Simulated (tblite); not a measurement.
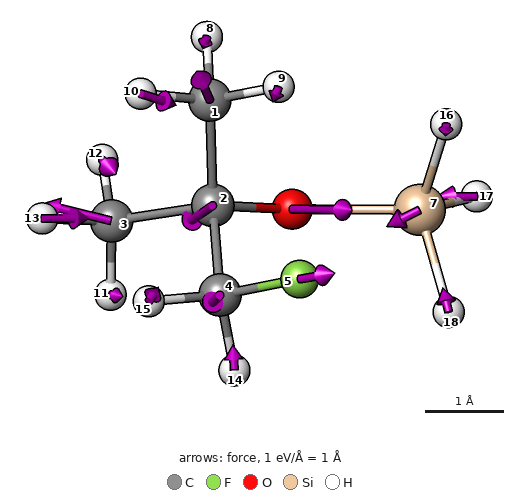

Starting geometry of C₄H₁₁FOSi with the computed forces as purple arrows. The picture is a ball-and-stick view, seen face on.

All numbers below come from GFN2-xTB geometry optimisation, gas phase (tblite 0.8.0). 

> What follows when this structure is relaxed?

It isn't relaxed: the largest force vector, on the O atom, is 1.44 eV/Å. The final displacements follow the starting forces only in part (cosine between the two patterns 0.35). Over 43 geometry steps the energy falls by 5.15 kcal/mol. The largest move after the best rigid fit is that of an H atom, 0.35 Å. By element the largest moves are H 0.35 Å, O 0.15 Å, C 0.05 Å, Si 0.04 Å, F 0.04 Å. Near-neighbour distances that change, for instance: O–Si 1.670 → 1.621 Å, C–O 1.439 → 1.399 Å, C–H 1.112 → 1.086 Å, H–Si 1.479 → 1.456 Å. Bond angles that change, for instance: O–Si–H 108.8° → 97.6°, C–O–Si 124.1° → 133.2°, H–Si–H 108.3° → 112.5°.

The GFN2-xTB geometry optimisation behind this (18 atoms in its input) took 0.27 s of wall time on one thread of Intel Xeon Platinum 8581C, with a peak memory of 0.18 GiB. The host was shared with other jobs, which can slow a run.
